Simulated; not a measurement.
# GePb15Se16: gaps at several levels of theory, part 2 of 3

Aim: the band edges of GePb15Se16 at several levels of theory, all at one geometry, and what each level costs.

DFT PBEsol, scalar-relativistic, plane waves, PAW. Steps at another level of theory say so in their titles or inputs.

### 3 Full relaxation

Contents of input.yaml:

```yaml
crystal:
  lattice:
    - [-6.08977546, 6.08977546, -6.08977546]
    - [-6.08977546, -6.08977546, 6.08977546]
    - [6.08977546, 6.08977546, 6.08977546]
  atoms:
    - { symbol: Ge, position: [0.0, 0.0, 0.0] }
    - { symbol: Pb, position: [0.75, 0.25, 0.0] }
    - { symbol: Pb, position: [0.75, 0.0, 0.25] }
    - { symbol: Pb, position: [0.5, 0.5, 0.0] }
    - { symbol: Pb, position: [0.5, 0.25, 0.25] }
    - { symbol: Pb, position: [0.5, 0.0, 0.5] }
    - { symbol: Pb, position: [0.25, 0.75, 0.0] }
    - { symbol: Pb, position: [0.25, 0.5, 0.25] }
    - { symbol: Pb, position: [0.25, 0.25, 0.5] }
    - { symbol: Pb, position: [0.25, 0.0, 0.75] }
    - { symbol: Pb, position: [0.0, 0.75, 0.25] }
    - { symbol: Pb, position: [0.0, 0.5, 0.5] }
    - { symbol: Pb, position: [0.0, 0.25, 0.75] }
    - { symbol: Pb, position: [0.75, 0.75, 0.5] }
    - { symbol: Pb, position: [0.75, 0.5, 0.75] }
    - { symbol: Pb, position: [0.5, 0.75, 0.75] }
    - { symbol: Se, position: [0.0, 0.0, 0.5] }
    - { symbol: Se, position: [0.75, 0.25, 0.5] }
    - { symbol: Se, position: [0.75, 0.0, 0.75] }
    - { symbol: Se, position: [0.5, 0.5, 0.5] }
    - { symbol: Se, position: [0.5, 0.25, 0.75] }
    - { symbol: Se, position: [0.5, 0.0, 0.0] }
    - { symbol: Se, position: [0.25, 0.75, 0.5] }
    - { symbol: Se, position: [0.25, 0.5, 0.75] }
    - { symbol: Se, position: [0.25, 0.25, 0.0] }
    - { symbol: Se, position: [0.25, 0.0, 0.25] }
    - { symbol: Se, position: [0.0, 0.75, 0.75] }
    - { symbol: Se, position: [0.0, 0.5, 0.0] }
    - { symbol: Se, position: [0.0, 0.25, 0.25] }
    - { symbol: Se, position: [0.75, 0.75, 0.0] }
    - { symbol: Se, position: [0.75, 0.5, 0.25] }
    - { symbol: Se, position: [0.5, 0.75, 0.25] }
basis:
  ecutwfc: 420
kpoints:
  mp_grid: { grid: [4, 4, 4] }
hamiltonian:
  xc: pbesol
scf:
  occupations: { method: gaussian, width: 0.01 }
output:
  forces: true
  stress: true
  eigenvalues: true
relax:
  adjacent_minimum: "off"
  f_tol: 0.005
  max_steps: 80
  cell: { stress_tol: 0.05 }
```

Launch:

```bash
> dft run input.yaml --threads 8 --pin off --max-ram 22528MiB --backend cpu --events-out ev --progress --plain --runs-dir out
```

Output:

```text
Warning: RAYON_NUM_THREADS=8 ignored (pool sized by the plan → 8); use --threads N
Engine: dft, x86_64-unknown-linux-gnu
Pseudopotentials: kind: paw
Pseudopotential: Ge, paw, valence charge 14, recommended cutoff 420 eV (normal), Ge.paw
Pseudopotential: Pb, paw, valence charge 14, recommended cutoff 420 eV (normal), Pb.paw
Pseudopotential: Se, paw, valence charge 16, recommended cutoff 420 eV (normal), Se.paw
Functional definition: PBEsol
  exchange = pbesol_x
  correlation = pbesol_c
Crystal: 32 atoms, lattice volume = 903.366 Å³
Basis set: ecut = 420 eV, 17789 PW (Γ), exchange–correlation on 144×144×144 points (8 copies of the dense FFT grid, shifted against one another)
Bands: 288, of which v1, the nominal top of the filled ones, is band 240 counted from 1 (239 counted from 0)
Symmetry: 48 space group operations
Space group: Im-3m (ITA 229), of the structure as read, at distance tolerance 9.7e-5 Å
k-points: 8 of 64
Non-local potential: Ge, projectors of the file, l = 0: 2, l = 1: 2, l = 2: 3, l = 3: 1
Non-local potential: Pb, projectors of the file, l = 0: 2, l = 1: 2, l = 2: 2, l = 3: 2
Non-local potential: Se, projectors of the file, l = 0: 2, l = 1: 2, l = 2: 3, l = 3: 1
PAW form: soft (Blöchl's): semilocal exchange-correlation on the pseudo side does not see the compensation charge
PAW frozen core: Ge, regenerated for the run's functional, and the local potential with it (the file was generated under x = pbe(κ = 0.804, μ = 0.2195149727645171), c = pbe(β = 0.06672455060314922))
PAW frozen core: Pb, regenerated for the run's functional, and the local potential with it (the file was generated under x = pbe(κ = 0.804, μ = 0.2195149727645171), c = pbe(β = 0.06672455060314922))
PAW frozen core: Se, regenerated for the run's functional, and the local potential with it (the file was generated under x = pbe(κ = 0.804, μ = 0.2195149727645171), c = pbe(β = 0.06672455060314922))
PAW one-centre angular grid: Ge, 590 points (default); XC on 64 Gauss nodes
PAW one-centre angular grid: Pb, 590 points (default); XC on 64 Gauss nodes
PAW one-centre angular grid: Se, 590 points (default); XC on 64 Gauss nodes
Initial density: superposition of atomic densities (neutral atoms: chi_scale 0, normalization atom), corrected by the library's trained network
Initial wavefunctions: pseudopotential atomic-orbital guess
Functional: x = pbesol(κ = 0.804, μ = 0.12345679012345678), c = pbesol(β = 0.046)
SCF iter   1: F=—  HF=-267380.956310 eV  |F-HF|=—  |Δ(HF+E_count)|=         —  Δρ=2.25e-3  dr2=9.08e-2  ethr=1.77e-3  ⟨swp⟩=6.1  Hψ=8571  notcnv=0  defer=23
preconditioner: auto → Resta (q_TF=auto, 2.455 Å⁻¹)  ε∞=3.3  [insulator: Δε(μ)=0.096 eV  Ē_g=14.232 eV  σ=0.010 eV  W_gap=1.00  n_scr=224 (ndim 8)  ℏωp=21.8 eV  f_vac=0.019  D(μ)=0.00/eV (n_scr^D=0)  ε∞_Penn≈3.3]
SCF iter   2: F=—  HF=-267380.909565 eV  |F-HF|=—  |Δ(HF+E_count)|=   4.67e-2  Δρ=9.88e-4  dr2=1.08e-2  ethr=1.89e-5  ⟨swp⟩=2.2  Hψ=3469  notcnv=0  defer=325
SCF iter   3: F=—  HF=-267380.907337 eV  |F-HF|=—  |Δ(HF+E_count)|=   2.23e-3  Δρ=3.23e-4  dr2=1.11e-3  ethr=2.25e-6  ⟨swp⟩=2.1  Hψ=3265  notcnv=0  defer=325
SCF iter   4: F=—  HF=-267380.907347 eV  |F-HF|=—  |Δ(HF+E_count)|=   1.03e-5  Δρ=1.16e-4  dr2=1.05e-4  ethr=2.30e-7  ⟨swp⟩=2.0  Hψ=3725  notcnv=0  defer=325
SCF iter   5: F=—  HF=-267380.907385 eV  |F-HF|=—  |Δ(HF+E_count)|=   3.76e-5  Δρ=2.80e-5  dr2=1.77e-5  ethr=2.19e-8  ⟨swp⟩=2.0  Hψ=3899  notcnv=0  defer=325
SCF iter   6: F=—  HF=-267380.907082 eV  |F-HF|=—  |Δ(HF+E_count)|=   3.03e-4  Δρ=1.11e-5  dr2=1.53e-6  ethr=3.70e-9  ⟨swp⟩=2.0  Hψ=3899  notcnv=0  defer=325
SCF iter   7: F=—  HF=-267380.907082 eV  |F-HF|=—  |Δ(HF+E_count)|=   7.03e-7  Δρ=4.52e-6  dr2=3.19e-7  ethr=3.19e-10  ⟨swp⟩=2.0  Hψ=3899  notcnv=0  defer=325
SCF iter   8: F=-267380.907082 eV  HF=-267380.907082 eV  |F-HF|=2.27e-9  |Δ(HF+E_count)|=   1.34e-8  Δρ=1.40e-6  dr2=1.70e-8  ethr=2.08e-11  ⟨swp⟩=11.4  Hψ=12975  notcnv=0
SCF 1 converged in 8 iterations: F = -267380.907082 eV  dr2 = 1.70e-8
relax step   1: F+E_penalty+E_count = -267380.90708227 eV  Δ(F+E_penalty+E_count) = +0.000e0 eV  max|allowed force component| = 4.697e-1 eV/Å  Δτ_max = 0.0000 Å  P = -0.328 GPa  Ω = 903.366 Å³  (8 SCF iters, dr2 threshold 1.00e-7 eV, accepted)
[... 13 lines left out ...]
relax step   2: F+E_penalty+E_count = -267381.09298665 eV  Δ(F+E_penalty+E_count) = -1.859e-1 eV  max|allowed force component| = 9.683e-2 eV/Å  Δτ_max = 0.1568 Å  P = +0.238 GPa  Ω = 892.483 Å³  energy of the carried Pulay correction = +1.160e-3 eV  (6 SCF iters, dr2 threshold 3.20e-6 eV, accepted)
[... 10 lines left out ...]
relax step   3: F+E_penalty+E_count = -267381.10298871 eV  Δ(F+E_penalty+E_count) = -1.000e-2 eV  max|allowed force component| = 5.948e-3 eV/Å  Δτ_max = 0.0258 Å  P = -0.115 GPa  Ω = 898.192 Å³  energy of the carried Pulay correction = +5.485e-4 eV  (6 SCF iters, dr2 threshold 5.86e-7 eV, accepted)
[... 9 lines left out ...]
relax step   4: F+E_penalty+E_count = -267381.10394208 eV  Δ(F+E_penalty+E_count) = -9.534e-4 eV  max|allowed force component| = 1.576e-3 eV/Å  Δτ_max = 0.0014 Å  P = +0.003 GPa  Ω = 896.259 Å³  energy of the carried Pulay correction = +7.549e-4 eV  (5 SCF iters, dr2 threshold 3.28e-8 eV, accepted)
[... 9 lines left out ...]
relax step   5: F+E_penalty+E_count = -267381.10314277 eV  Δ(F+E_penalty+E_count) = +7.993e-4 eV  max|allowed force component| = 1.577e-3 eV/Å  Δτ_max = 0.0000 Å  P = +0.003 GPa  Ω = 896.259 Å³  stress off target by 3.08e-3 GPa  SCF on the basis re-selected at this cell (its energy is not comparable with the rows above)  (5 SCF iters)
basis re-selected at this cell: Δ(F+E_penalty+E_count) = +7.993e-4 eV, ΔP = -0.000 GPa vs the last step (what re-selecting the basis moved, of the pressure what is left beyond the Pulay correction that the steps carried, after the strain that the cell walked since its last selection, with what the two solves' SCF thresholds leave and, on support functions, any second-order correction that the steps lacked; it is no measure of the basis error at this ecutwfc). This SCF's stress stands 3.08e-3 GPa from its target on what of the cell is left free (relax.cell.stress_tol is 5.00e-2 GPa) and its largest allowed force component is 1.58e-3 eV/Å (relax.f_tol is 5.00e-3 eV/Å): within both
SCF converged after 5 iterations
Free energy (F): -267381.103143 eV
Harris-Foulkes:  -267381.103143 eV  (|F-HF|=0.00e0)
Internal energy: -267381.103143 eV  (E = F + TS)
E sigma→0 (E₀):  -267381.103143 eV
Fermi energy:    9.141959 eV
--- Per-component energies (eV) ---
  E_band       = -6901.048759
  E_kinetic    = 6321.210038
  E_local      = -57463.111086  (includes V_loc(G=0)·N_el)
  E_nonlocal   = -3789.107112
  E_hartree    = 26729.153590
  E_xc         = -5022.775882
  E_vxc        = -3634.553634  (∫ρ·V_xc dr)
  E_paw        = -185662.116271  (= ΣΔE_a)
  E_vpaw       = -1793.784835  (= ΣTr[D̂ρ^β])
  E_aug_tail   = -0.009121  (compensation charges beyond the density's cutoff)
  E_ewald      = -48512.332191
  E_core_change = 17.984892  (= ΣΔE_core)
  E_smearing   = -0.000000  (= −TS)
  E_closure    = 0.000000  (closes the sum)
  Σ components = -267381.103143   (vs F -267381.103143, Δ=0.00e0)
--- Forces (eV/Å), atoms counted from 1 ---
  atom   1  Ge    -0.00000000    -0.00000000    -0.00000000
  atom   2  Pb    -0.00000000    -0.00048269     0.00048269
  atom   3  Pb     0.00048269     0.00000000     0.00048269
  atom   4  Pb     0.00000000    -0.00000000    -0.00000000
  atom   5  Pb    -0.00048269     0.00048269     0.00000000
  atom   6  Pb    -0.00000000    -0.00000000    -0.00000000
  atom   7  Pb     0.00000000     0.00048269    -0.00048269
  atom   8  Pb    -0.00048269     0.00000000     0.00048269
  atom   9  Pb     0.00000000     0.00048269     0.00048269
  atom  10  Pb    -0.00048269     0.00000000    -0.00048269
  atom  11  Pb     0.00048269     0.00048269    -0.00000000
  atom  12  Pb    -0.00000000    -0.00000000     0.00000000
  atom  13  Pb    -0.00048269    -0.00048269     0.00000000
  atom  14  Pb    -0.00000000    -0.00048269    -0.00048269
  atom  15  Pb     0.00048269    -0.00000000    -0.00048269
  atom  16  Pb     0.00048269    -0.00048269    -0.00000000
  atom  17  Se     0.00000000     0.00000000     0.00000000
  atom  18  Se     0.00000000     0.00000000    -0.00000000
  atom  19  Se    -0.00000000     0.00157671     0.00000000
  atom  20  Se     0.00000000     0.00000000     0.00000000
  atom  21  Se    -0.00000000    -0.00000000     0.00000000
  atom  22  Se     0.00000000     0.00000000    -0.00000000
  atom  23  Se    -0.00000000    -0.00000000     0.00000000
  atom  24  Se    -0.00000000     0.00000000     0.00000000
  atom  25  Se     0.00157671     0.00000000    -0.00000000
  atom  26  Se     0.00000000    -0.00157671    -0.00000000
  atom  27  Se    -0.00000000     0.00000000     0.00157671
  atom  28  Se     0.00000000     0.00000000     0.00000000
  atom  29  Se     0.00000000    -0.00000000    -0.00157671
  atom  30  Se    -0.00157671    -0.00000000     0.00000000
  atom  31  Se     0.00000000     0.00000000    -0.00000000
  atom  32  Se     0.00000000     0.00000000     0.00000000
  max |Σ_I F_I| component: 7.86e-19 eV/Å
--- Stress (GPa, compression-positive) ---
        0.003076      -0.000000      -0.000000
        0.000000       0.003076       0.000000
        0.000000      -0.000000       0.003076
  P = ⅓ Tr σ = 0.0031 GPa (0.031 kbar)
--- Band table (eV; the first three rows and the last of 8) ---
  k-point 0: bands = ["-38.3390", "-38.3390", "-38.3390", "-38.3390", "-38.3389", "-38.3389", "-38.3351", "-38.3351", "-38.3351", "-38.3350", "-38.3350", "-38.3350", "-38.3350", "-38.3350", "-38.3350", "-38.3349", "-38.3349", "-38.3349", "-38.3314", "-38.3314", "-38.3314", "-38.3314", "-38.3314", "-38.3314", "-38.3287", "-38.3287", "-38.3287", "-38.3287", "-38.3287", "-38.3287", "-38.3042", "-38.3042", "-38.3042", "-38.3042", "-38.3042", "-38.3042", "-38.3005", "-38.3005", "-38.3005", "-38.3005", "-38.3005", "-38.3005", "-38.3005", "-38.3005", "-38.3005", "-38.3004", "-38.3004", "-38.3004", "-38.2997", "-38.2997", "-38.2997", "-38.2997", "-38.2997", "-38.2997", "-38.2972", "-38.2972", "-38.2972", "-38.2972", "-38.2972", "-38.2972", "-38.2916", "-38.2916", "-38.2916", "-38.2916", "-38.2916", "-38.2916", "-38.2916", "-38.2916", "-38.2899", "-38.2899", "-38.2899", "-38.2899", "-38.2881", "-38.2881", "-38.2881", "-38.2881", "-38.2881", "-38.2881", "-38.2881", "-38.2881", "-15.8630", "-15.8630", "-15.8602", "-15.8602", "-15.8602", "-7.9117", "-7.9117", "-7.8716", "-7.8655", "-7.8584", "-7.8584", "-7.8495", "-7.8308", "-7.8308", "-7.8308", "-7.8251", "-7.8251", "-7.8251", "-7.8172", "-7.8172", "-7.8172", "-7.7710", "-7.7710", "-7.7648", "-7.7648", "-7.7648", "-7.7611", "-7.7611", "-7.7611", "-7.7540", "-7.7540", "-7.7540", "-7.7358", "-7.7358", "-7.7358", "-7.7348", "-7.7348", "-7.7348", "-7.7346", "-7.7346", "-7.7346", "-7.7290", "-7.7290", "-7.7290", "-7.7087", "-7.7087", "-7.7080", "-7.7080", "-7.7060", "-7.7060", "-7.7060", "-7.7046", "-7.6992", "-7.6992", "-7.6992", "-7.6992", "-7.6987", "-7.6987", "-7.6987", "-7.6977", "-7.6977", "-7.6968", "-7.6968", "-7.6968", "-7.6966", "-7.6931", "-7.6920", "-7.6920", "-7.6920", "-7.6917", "-7.6917", "-7.6917", "-7.6914", "-7.6914", "-7.6914", "-7.6906", "-7.6906", "-7.6676", "-7.6676", "-7.6676", "-4.7045", "-3.7115", "-3.6440", "-3.6440", "-3.6440", "-3.6363", "-3.6363", "-3.6363", "-3.6311", "-3.6311", "-3.6311", "-3.6103", "-3.6103", "-3.2082", "-3.2082", "-3.1740", "0.6630", "0.6630", "0.7357", "0.7357", "0.7357", "0.7369", "0.7369", "0.7369", "0.7383", "0.7383", "0.7383", "0.9655", "1.6348", "1.6511", "1.6511", "2.7927", "3.8817", "3.8817", "3.8817", "5.3137", "5.3137", "5.3137", "5.3622", "5.3900", "5.3900", "5.3900", "5.4099", "5.4099", "5.4846", "5.4846", "5.4846", "5.6890", "5.6890", "5.6890", "5.7061", "5.7061", "5.7061", "7.1075", "7.1075", "7.1075", "7.3124", "7.3124", "7.3703", "7.3858", "7.3858", "7.3858", "7.3924", "7.3924", "7.3924", "7.3973", "7.3973", "7.3973", "8.1704", "8.1704", "8.2101", "8.2101", "8.2101", "8.2524", "8.2534", "8.2534", "8.2534", "8.3254", "8.3254", "8.3254", "10.2780", "10.2780", "10.2780", "10.3339", "10.3339", "10.3339", "10.3366", "10.3958", "10.3958", "10.3958", "10.4200", "10.4200", "10.9933", "10.9933", "10.9933", "11.1905", "11.1905", "11.1905", "11.1929", "11.1929", "11.2033", "11.2033", "11.2033", "11.2462", "12.5550", "12.5550", "12.5550", "13.2629", "13.2629", "13.2629", "13.2924", "13.2924", "13.2924", "13.4501", "13.5134", "13.5134", "13.6871", "13.6871", "13.6871", "13.7840", "13.7840", "13.7840", "14.5656", "14.5656", "14.5656", "14.7399", "14.7399", "14.7399"]
[... 3 lines left out ...]
--- Relaxed structure (4 steps of the walk, 4 accepted, 1 SCFs on fresh bases) ---
  F+E_penalty+E_count = -267381.10314277 eV   max|allowed force component| = 1.577e-3 eV/Å   (the final SCF, on the basis selected at the relaxed cell)
  cell:  # Å, volume = 896.2585 Å³
    - [-6.073761955605, 6.073761955605, -6.073761955605]
    - [-6.073761955605, -6.073761955605, 6.073761955605]
    - [6.073761955605, 6.073761955605, 6.073761955605]
  atoms:
    - { symbol: Ge, position: [-4.645639338284185e-19, -3.2825475563924215e-19, -3.4550203941011744e-19] }
    - { symbol: Pb, position: [0.7510506634471399, 0.24894933655286006, 0.0] }
    - { symbol: Pb, position: [0.7510506634471399, 0.0, 0.24894933655286006] }
    - { symbol: Pb, position: [0.5, 0.5, -3.455020394101157e-19] }
    - { symbol: Pb, position: [0.4978986731057202, 0.2489493365528601, 0.24894933655286008] }
    - { symbol: Pb, position: [0.5, -3.2825475563924234e-19, 0.5] }
    - { symbol: Pb, position: [0.24894933655286006, 0.7510506634471399, 0.0] }
    - { symbol: Pb, position: [0.2489493365528601, 0.4978986731057202, 0.24894933655286008] }
    - { symbol: Pb, position: [0.24894933655286008, 0.24894933655286008, 0.49789867310572017] }
    - { symbol: Pb, position: [0.24894933655286006, 0.0, 0.7510506634471399] }
    - { symbol: Pb, position: [0.0, 0.7510506634471399, 0.24894933655286006] }
    - { symbol: Pb, position: [-4.645639338284191e-19, 0.5, 0.5] }
    - { symbol: Pb, position: [0.0, 0.24894933655286006, 0.7510506634471399] }
    - { symbol: Pb, position: [0.7510506634471399, 0.7510506634471399, 0.5021013268942798] }
    - { symbol: Pb, position: [0.7510506634471399, 0.5021013268942798, 0.7510506634471399] }
    - { symbol: Pb, position: [0.5021013268942798, 0.7510506634471399, 0.7510506634471399] }
    - { symbol: Se, position: [0.0, 0.0, 0.5] }
    - { symbol: Se, position: [0.75, 0.24999999999999997, 0.49999999999999994] }
    - { symbol: Se, position: [0.7606405262421032, -3.282547556392428e-19, 0.7606405262421032] }
    - { symbol: Se, position: [0.5, 0.5, 0.5] }
    - { symbol: Se, position: [0.5, 0.25, 0.75] }
    - { symbol: Se, position: [0.5, 0.0, 0.0] }
    - { symbol: Se, position: [0.24999999999999997, 0.75, 0.49999999999999994] }
    - { symbol: Se, position: [0.25, 0.5, 0.75] }
    - { symbol: Se, position: [0.23935947375789685, 0.23935947375789685, -3.45502039410116e-19] }
    - { symbol: Se, position: [0.23935947375789685, -3.2825475563924234e-19, 0.23935947375789685] }
    - { symbol: Se, position: [-4.645639338284191e-19, 0.7606405262421032, 0.7606405262421032] }
    - { symbol: Se, position: [0.0, 0.5, 0.0] }
    - { symbol: Se, position: [-4.64563933828419e-19, 0.23935947375789685, 0.23935947375789685] }
    - { symbol: Se, position: [0.7606405262421032, 0.7606405262421032, -3.455020394101155e-19] }
    - { symbol: Se, position: [0.75, 0.49999999999999994, 0.24999999999999997] }
    - { symbol: Se, position: [0.49999999999999994, 0.75, 0.24999999999999997] }
```

It took 36 s on 8 threads of AMD EPYC 9R45 (Zen 5), shared host; peak memory 8.3 GiB.

Step by step:

```csv
step,energy from step 1 (eV/cell),largest force component (eV/Å),pressure (GPa),volume (Å³)
1,0.0000,0.4697,-0.33,903.37
2,-0.1859,0.0968,0.24,892.48
3,-0.1959,0.0059,-0.11,898.19
4,-0.1969,0.0016,0.00,896.26
5,-0.1961,0.0016,0.00,896.26
```

Step 1 is the start. Step 5 repeats the geometry before it on a plane-wave basis chosen anew for that cell, so its energy need not be comparable with the rows above.

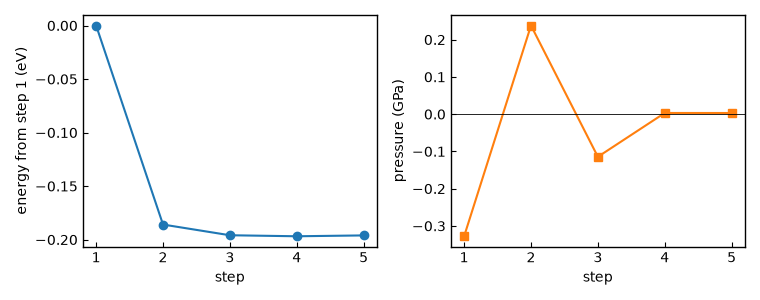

Energy and pressure along the relaxation.

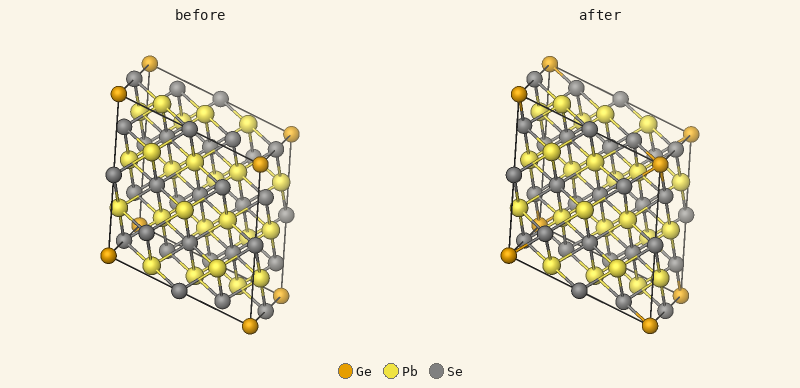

Before and after, at one scale.

|  | before | after | change |
| --- | --- | --- | --- |
| a (Å) | 10.548 | 10.520 | -0.3 % |
| b (Å) | 10.548 | 10.520 | -0.3 % |
| c (Å) | 10.548 | 10.520 | -0.3 % |
| volume (Å³/atom) | 28.23 | 28.01 | -0.8 % |
| shortest distance (Å) | 3.045 | 2.908 | -4.5 % |
| space group (0.01 Å) | Im-3m | Im-3m | same |

Forces and stress were held to the start's 48 operations: a distortion of lower symmetry was not tested.

[end of part 2 of 3]
